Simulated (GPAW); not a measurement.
# BCl2O (SMILES [O]B(Cl)Cl): a chain of runs

Aim: a structure relaxation (UC09-vdW/dzp), then the harmonic vibrations (UC09-vdW/dzp) of BCl2O. Input form: an ASE script.

The results are computed with GPAW 26.7.0.

2 further runs of the same task are left out: 1 that didn't finish, 1 set aside as unsound or not needed.

**1. The molecule**

BCl2O: 4 atoms, total charge 0, spin state doublet. SMILES: `[O]B(Cl)Cl`. All atoms were displaced at random from a relaxed shape. The run starts from this shape.

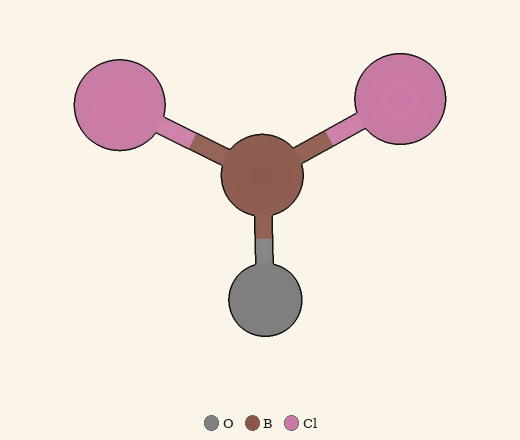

The structure, seen from a chosen angle (oxygen grey, boron brown, chlorine pink).

**2. A structure relaxation at UC09-vdW/dzp (scalar-relativistic datasets) (run 1)**

Input file run.xyz:

```xyz
4

O      0.159572    -1.136038    -0.760914
B      0.012177    -0.063290    -0.000683
Cl    -1.489422     0.199923     0.656210
Cl     1.309649     0.987888     0.127458
```

Input file run.py:

```python
from ase.io import read, write
from ase.optimize import BFGS
from gpaw import GPAW

mol = read('run.xyz')
mol.center(vacuum=5.0)
mol.set_initial_magnetic_moments([1.0, 0.0, 0.0, 0.0])

calculator = GPAW(mode='lcao',
                  basis='dzp',
                  h=0.2,
                  occupations={'name': 'fermi-dirac', 'width': 0.0, 'fixmagmom': True},
                  symmetry='off',
                  xc={'name': 'C09-vdW', 'backend': 'libvdwxc'},
                  maxiter=120,
                  txt='-')
mol.calc = calculator

opt = BFGS(mol, trajectory='run.traj')
converged = opt.run(fmax=0.03, steps=60)
print('Converged:', converged)
print(f'Final energy            {mol.get_potential_energy():.5f} eV')
print(f'r(Cl2-B1) = {mol.get_distance(2, 1):.4f} Ang')
print(f'r(B1-O0) = {mol.get_distance(1, 0):.4f} Ang')
write('relaxed.xyz', mol)
```

Run with:

```console
$ python run.py
```

Standard output:

```text
[...]
Number of symmetries: 1
[...]
  Number of IBZ points: 1
[...]
basis functions: 52
Spin-components: 2 (collinear spins)
Bands:           16
[...]
  Valence electrons: 23.0
[...]
  Grid points: [64 60 56]
  Charge: 0.0  # |e|
[...]
    cutoffs:
[...]
occupation numbers:
  Fixed magnetic moment: 1.000
[...]
xc functional:
  name: vdW-C09 with libvdwxc
[...]
|iter     |     time |      energy | eigst |  dens |  magmom |
[...]
|iter:   1| 00:00:08 |   10.873414 |      c|       |  +0.9959|
[...]
Converged in 11 steps
[...]
dipole moment: (-0.046594, 0.246974, 0.178773)  # |e|*Ang
Total magnetic moment: (0.000000, 0.000000, 0.999999)
[...]
Converged in 10 steps
[...]
Converged in 6 steps
[...]
Converged in 6 steps
[...]
Converged in 6 steps
[...]
|iter:   6| 00:02:39 |   11.441818c|      c| -4.10c|  +1.0000|
Converged in 6 steps
[...]
Energy contributions relative to reference atoms: (reference = -27820.240660)
Energy contributions:
  Kinetic:          20.065402
  Coulomb:         -19.530316
  Zero:              0.633762
  External:          0.000000
  Xc:               10.272969
  Entropy:           0.000000
  Spinorbit:         0.000000
  ----------------------------
  Free energy:      11.441818
  Extrapolated:     11.441818
[...]
Total magnetic moment: (0.000000, 0.000000, 0.999973)
Local magnetic moments
|        x |        y |         z |
|----------|----------|-----------|
| 0.000000 | 0.000000 |  0.441541 |  # O    0
| 0.000000 | 0.000000 | -0.015688 |  # B    1
| 0.000000 | 0.000000 |  0.073495 |  # Cl   2
| 0.000000 | 0.000000 |  0.070739 |  # Cl   3
Fermi levels: -3.863, -7.221
Eigenvalues  # (at kpt = [0.000, 0.000, 0.000])
| band index |      eig [eV] | occ [0-1] |      eig [eV] | occ [0-1] |
|------------|---------------|-----------|---------------|-----------|
|          0 |       -25.538 |     1.000 |       -24.467 |     1.000 |
|        ... |               |           |               |           |
|          4 |       -11.647 |     1.000 |       -11.133 |     1.000 |
|          5 |       -10.775 |     1.000 |       -10.325 |     1.000 |
|          6 |       -10.080 |     1.000 |        -9.867 |     1.000 |
|          7 |        -8.881 |     1.000 |        -8.279 |     1.000 |
|          8 |        -8.576 |     1.000 |        -8.180 |     1.000 |
|          9 |        -8.252 |     1.000 |        -8.066 |     1.000 |
|         10 |        -8.158 |     1.000 |        -7.770 |     1.000 |
|         11 |        -7.867 |     1.000 |        -6.672 |     0.000 |
|         12 |        -1.055 |     0.000 |        -0.983 |     0.000 |
|         13 |         0.799 |     0.000 |         0.851 |     0.000 |
[...]
Gap: 5.617 eV
Transition (v -> c):
[...]
Forces  # eV/Ang
|        x |        y |        z |
|----------|----------|----------|
|  0.01579 |  0.01372 | -0.00566 |  # O    0
| -0.00475 |  0.00743 |  0.02658 |  # B    1
| -0.01020 |  0.00120 | -0.01976 |  # Cl   2
|  0.01353 | -0.01588 | -0.01936 |  # Cl   3
Force computation time: 0.138  # s
BFGS:    7 hh:mm:ss       11.441818        0.028462
Converged: True
Final energy            11.44182 eV
r(Cl2-B1) = 1.7744 Ang
r(B1-O0) = 1.3246 Ang
```

Run time: 2.6 min. Hardware: 1 thread of Intel Xeon 6975P-C (Granite Rapids), shared host; peak memory 1.6 GiB.

Step by step:

| step | energy from the first frame kept (eV) | largest force (eV/Å) |
| --- | --- | --- |
| 0 | 0.0000 | 3.5255 |
| 1 | -0.2524 | 1.3003 |
| 2 | -0.3214 | 0.4034 |
| 3 | -0.3253 | 0.1597 |
| 4 | -0.3261 | 0.1438 |
| 5 | -0.3273 | 0.1165 |
| 6 | -0.3277 | 0.0695 |
| 7 | -0.3278 | 0.0285 |

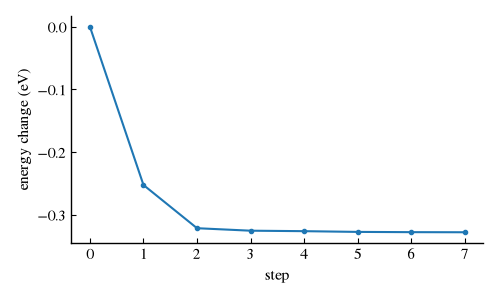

Energy along the run.

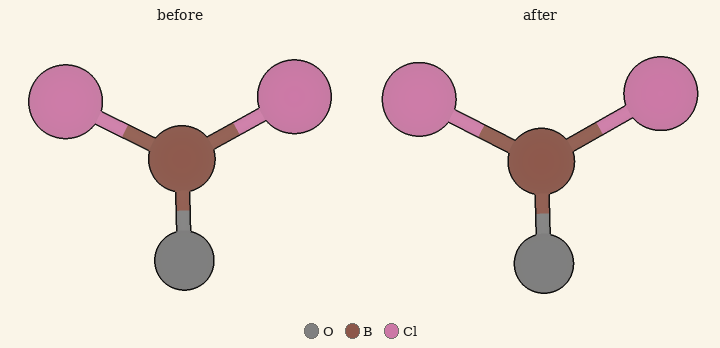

Before and after, at one scale.

After the run. Bond lengths: O1–B2 1.325 Å, B2–Cl3 1.774 Å, B2–Cl4 1.774 Å. Angles: O1–B2–Cl3 118.1°, O1–B2–Cl4 118.7°, Cl3–B2–Cl4 123.2°.

**3. Vibrational wavenumbers at UC09-vdW/dzp (scalar-relativistic datasets, shape nonlinear) (run 2)**

Input file relaxed.xyz:

```xyz
4
Lattice="12.799071 0.0 0.0 0.0 12.123926 0.0 0.0 0.0 11.417124" Properties=species:S:1:pos:R:3:initial_magmoms:R:1:magmoms:R:1:forces:R:3 free_energy=11.441817683168772 energy=11.441817683168772 dipole="-0.03467600565554927 0.22340880141094957 0.14881099141787646" magmom=0.999972652043503 pbc="F F F"
O        6.66299389       4.96188464       4.99109788       1.00000000       0.44154080       0.01579092       0.01371618      -0.00565731
B        6.50206909       6.05817704       5.71699066       0.00000000      -0.01568751      -0.00475411       0.00742762       0.02658060
Cl       4.91509677       6.34300107       6.45777623       0.00000000       0.07349522      -0.01019685       0.00119877      -0.01976067
Cl       7.87289105       7.16938457       5.89889907       0.00000000       0.07073865       0.01353415      -0.01587890      -0.01935877
```

Input file vib.py:

```python
from ase.io import read
from ase.thermochemistry import IdealGasThermo
from ase.vibrations import Infrared
from gpaw import GPAW

mol = read('relaxed.xyz')
mol.set_initial_magnetic_moments([1.0, 0.0, 0.0, 0.0])

calculator = GPAW(mode='lcao',
                  h=0.2,
                  symmetry='off',
                  basis='dzp',
                  maxiter=120,
                  convergence={'density': 1e-05},
                  xc={'name': 'C09-vdW', 'backend': 'libvdwxc'},
                  occupations={'name': 'fermi-dirac', 'width': 0.0, 'fixmagmom': True},
                  txt='bcl2o.txt')
mol.calc = calculator

energy = mol.get_potential_energy()
vib = Infrared(mol, delta=0.015)
vib.run()
vib.summary()
freqs = vib.get_frequencies()
zpe = vib.get_zero_point_energy()
intensities = vib.intensities

thermo = IdealGasThermo(vib_energies=vib.get_energies(), potentialenergy=energy, atoms=mol, geometry='nonlinear',
                        symmetrynumber=2, spin=0.5, ignore_imag_modes=True)
H = thermo.get_enthalpy(200.0, verbose=False)
S = thermo.get_entropy(200.0, 101325.0, verbose=False)
G = thermo.get_gibbs_energy(temperature=200.0, pressure=101325.0)
```

Run with:

```console
$ OMP_NUM_THREADS=1 python vib.py
```

Standard output:

```text
-------------------------------------
 Mode    Frequency        Intensity
  #    meV     cm^-1   (D/Å)^2 amu^-1
-------------------------------------
  0   14.1i    113.3i     0.0030
  1    9.0i     72.9i     0.0061
  2    6.6      53.4      0.0029
  3    8.0      64.9      0.0011
  4   11.7      94.3      0.0010
  5   16.5     133.5      0.0107
  6   25.8     207.8      0.0052
  7   28.6     230.3      0.0013
  8   55.8     449.7      0.1925
  9   65.8     530.5      0.0418
 10  107.5     867.1      2.7990
 11  164.7    1328.7      0.0666
-------------------------------------
Zero-point energy: 0.245 eV
Static dipole moment: 1.300 D
Maximum force on atom in `equilibrium`: 0.0290 eV/Å

Enthalpy components at T = 200.00 K:
===============================
Enthalpy components at T = 200.00 K:
===============================
E_pot                 11.442 eV
E_ZPE                  0.224 eV
Cv_trans (0->T)        0.026 eV
Cv_rot (0->T)          0.026 eV
Cv_vib (0->T)          0.018 eV
-------------------------------
U                     11.736 eV
===============================
(C_v -> C_p)           0.017 eV
-------------------------------
H                     11.753 eV
===============================

Entropy components at T = 200.00 K and P = 101325.0 Pa:
=================================================
{"":15s}{"S":13s}     {"T*S:13s}
S_trans (1 bar)    0.0016345 eV/K        0.327 eV
S_rot              0.0010276 eV/K        0.206 eV
S_elec             0.0000597 eV/K        0.012 eV
S_vib              0.0001365 eV/K        0.027 eV
S (1 bar -> P)    -0.0000011 eV/K       -0.000 eV
-------------------------------------------------
S                  0.0028572 eV/K        0.571 eV
=================================================

Free energy components at T = 200.00 K and P = 101325.0 Pa:
=======================
    H         11.753 eV
 -T*S         -0.571 eV
-----------------------
    G         11.182 eV
=======================
```

bcl2o.txt, cut to the lines that bear on the results:

```text
[...]
dipole moment: (-0.032828, 0.223905, 0.148690)  # |e|*Ang
[...]
Converged in 10 steps
[...]
dipole moment: (-0.036517, 0.222753, 0.148823)  # |e|*Ang
Total magnetic moment: (0.000000, 0.000000, 0.999979)
Local magnetic moments
|        x |        y |         z |
|----------|----------|-----------|
| 0.000000 | 0.000000 |  0.441149 |  # O    0
| 0.000000 | 0.000000 | -0.015704 |  # B    1
| 0.000000 | 0.000000 |  0.074070 |  # Cl   2
| 0.000000 | 0.000000 |  0.070384 |  # Cl   3
Fermi levels: -3.869, -7.227
Eigenvalues  # (at kpt = [0.000, 0.000, 0.000])
| band index |      eig [eV] | occ [0-1] |      eig [eV] | occ [0-1] |
|------------|---------------|-----------|---------------|-----------|
|          0 |       -25.540 |     1.000 |       -24.469 |     1.000 |
|        ... |               |           |               |           |
|          4 |       -11.643 |     1.000 |       -11.128 |     1.000 |
|          5 |       -10.778 |     1.000 |       -10.329 |     1.000 |
|          6 |       -10.078 |     1.000 |        -9.865 |     1.000 |
[... 8 lines of this table left out ...]
|         15 |         4.364 |     0.000 |         4.554 |     0.000 |
Gap: 5.623 eV
Transition (v -> c):
[...]
Forces  # eV/Ang
|        x |        y |        z |
|----------|----------|----------|
|  0.01804 |  0.03077 | -0.00826 |  # O    0
|  0.02646 |  0.02197 |  0.05591 |  # B    1
| -0.02088 | -0.00266 | -0.02764 |  # Cl   2
| -0.02955 | -0.04077 | -0.01643 |  # Cl   3
Force computation time: 0.159  # s
timing:  # [seconds]
  Total:  684.453  # ━━━━━━━━━━━━━━━━━━━━━━━━━━━━━━━━━━━━━━━━━━━━━━━━━━━━━━━━
  Init:     7.421  # ╸
  SCF:    610.452  # ━━━━━━━━━━━━━━━━━━━━━━━━━━━━━━━━━━━━━━━━━━━━━━━━━━
  Forces:   3.598  # ╸
  Move:    62.824  # ━━━━━
```

Wall time 11 min (1 thread of Intel Xeon 6975P-C (Granite Rapids), shared host); peak memory 1.7 GiB.

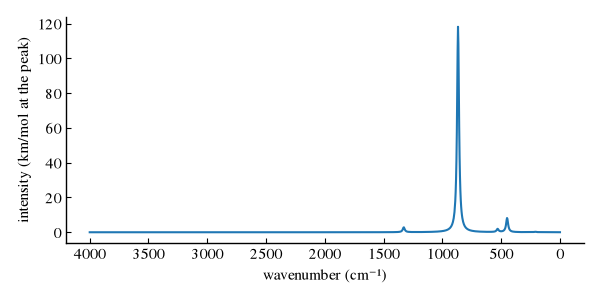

Harmonic infrared spectrum, unscaled, lines broadened by 10 cm⁻¹.

**4. Results**

| quantity | value |
| --- | --- |
| run 1, UC09-vdW/dzp: energy as printed (from the program's reference atoms) | 11.4418 eV |
| run 1, UC09-vdW/dzp: dipole moment | 1.30 D |
| run 1, UC09-vdW/dzp: HOMO energy (highest over α and β) | -7.77 eV |
| run 1, UC09-vdW/dzp: LUMO energy (lowest over α and β) | -6.67 eV |
| run 2, UC09-vdW/dzp: lowest harmonic wavenumber | 208 cm⁻¹ |
| run 2, UC09-vdW/dzp: highest harmonic wavenumber | 1329 cm⁻¹ |
| run 2, UC09-vdW/dzp: zero-point energy | 21.6 kJ/mol |
| run 2, UC09-vdW/dzp: ideal-gas entropy at 200 K and 101325 Pa (symmetry number 2 as used) | 65.9 cal/(mol K) |

**Reading.** The optimisation (run 1, UC09-vdW/dzp) took 7 steps and changed the energy by -0.328 eV. All 6 modes (run 2, UC09-vdW/dzp) are real, so the shape is a minimum at this level.
